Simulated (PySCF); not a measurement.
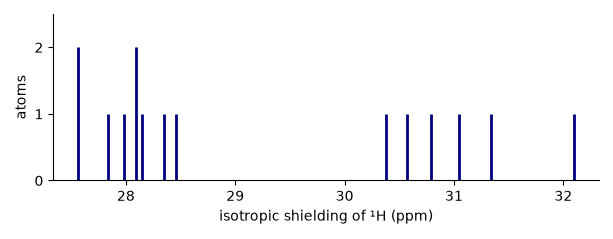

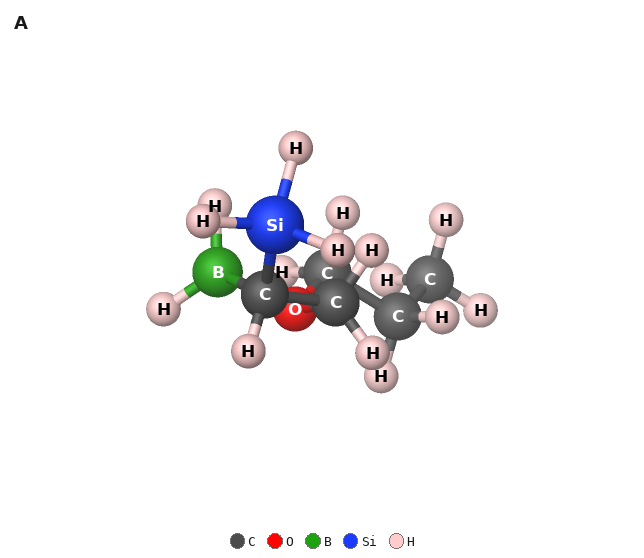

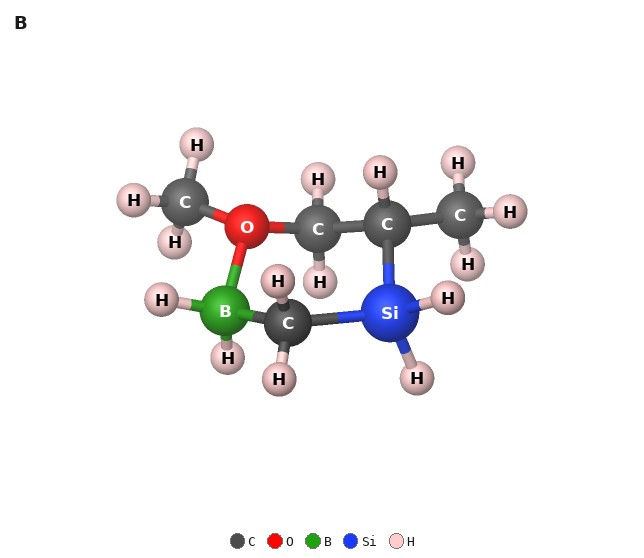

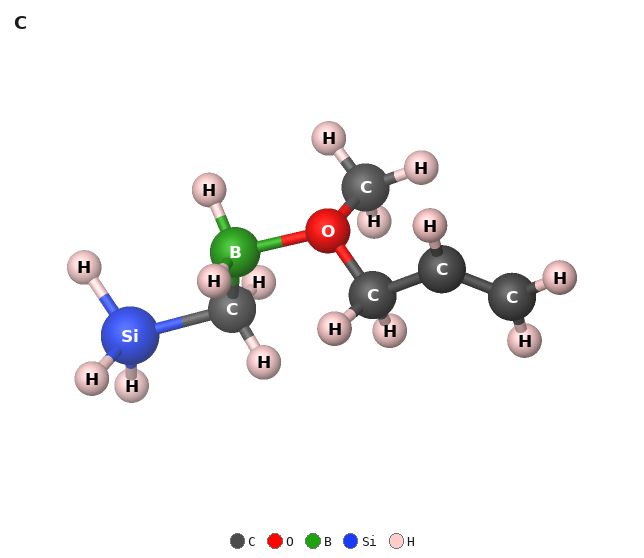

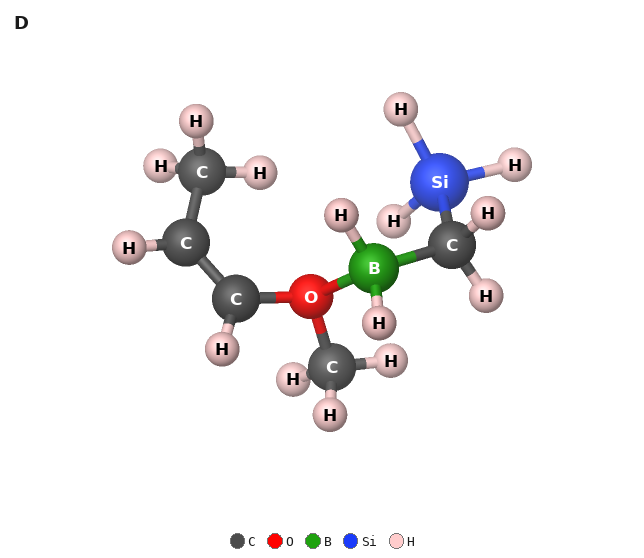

The sticks are computed shieldings of one of the molecules, for one fixed geometry (GFN2-xTB) with near-equal lines merged to their mean. Low shielding means a high chemical shift. Method: GIAO PBE0/pcSseg-1 NMR shielding, non-relativistic, gas phase (PySCF 2.14.0).

### Match the spectrum to a structure.

B, `C[C@H]1C[O+](C)[BH2-]C[SiH2]1`. Its 15 H atoms give lines at 27.56 (2 atoms), 27.84, 27.98, 28.10 (2 atoms), 28.15, 28.35, 28.46, 30.38, 30.57, 30.79, 31.04, 31.34, 32.10 ppm.

The geometry is semi-empirical. Around B, Si such bond lengths and angles can be off by a tenth of an ångström or more and by several degrees, and values that hang on the shape move with them.

Time and hardware: 4 timed runs behind this (PBE0/pcSseg-1 NMR shielding; inputs of 23 atoms) needed 82 to 85 s of wall time each, on one thread of Arm Neoverse N1. The hosts were shared with other jobs.
